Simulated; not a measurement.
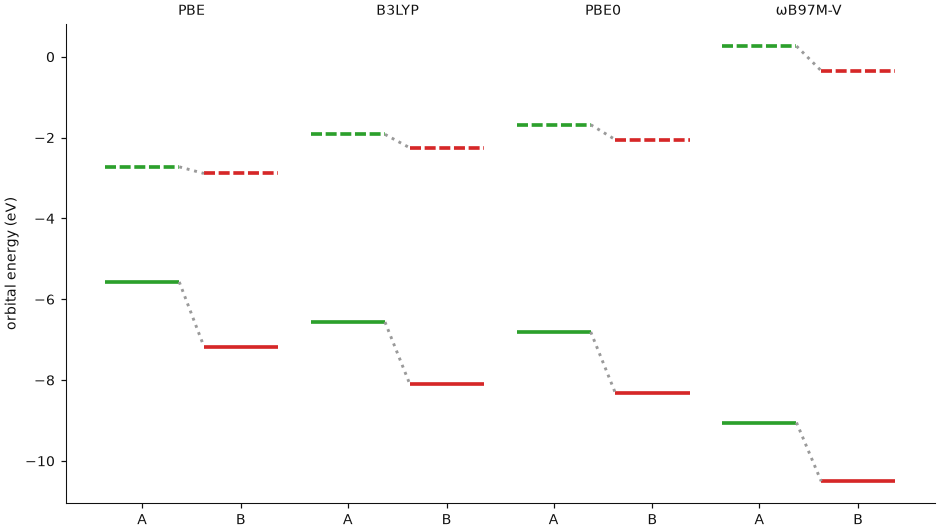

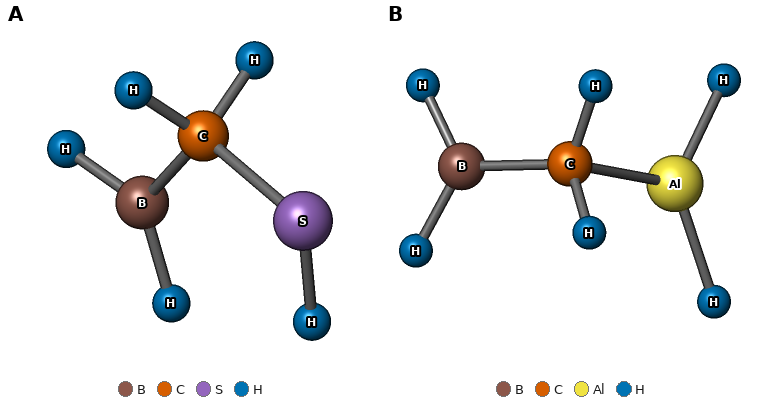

One change: A, CH₅BS (SMILES BCS), becomes B, CH₆AlB (SMILES B[CH2][AlH2]). SH on C is replaced by AlH₂. HOMO (solid) and LUMO (dashed) computed in def2-TZVPP at PBE0-D4/def2-TZVP geometries, both minima by their frequencies, gas phase. Empty levels above zero depend strongly on the basis.

What does the change do to HOMO and LUMO?

Answer. PBE: the HOMO falls by 1.60 eV, the LUMO falls by 0.16 eV, and the separation goes from 2.85 to 4.28 eV. B3LYP: the HOMO falls by 1.53 eV, the LUMO falls by 0.33 eV, and the separation goes from 4.64 to 5.84 eV. PBE0: the HOMO falls by 1.52 eV, the LUMO falls by 0.37 eV, and the separation goes from 5.13 to 6.27 eV. ωB97M-V: the HOMO falls by 1.45 eV, the LUMO falls by 0.61 eV, and the separation goes from 9.31 to 10.16 eV.

Do the functionals agree on the effect?

Answer. They agree on the direction for both levels; the HOMO shift lies between −1.60 and −1.45 eV and the LUMO shift between −0.61 and −0.16 eV, while the separations themselves differ by up to 6.5 eV between functionals.
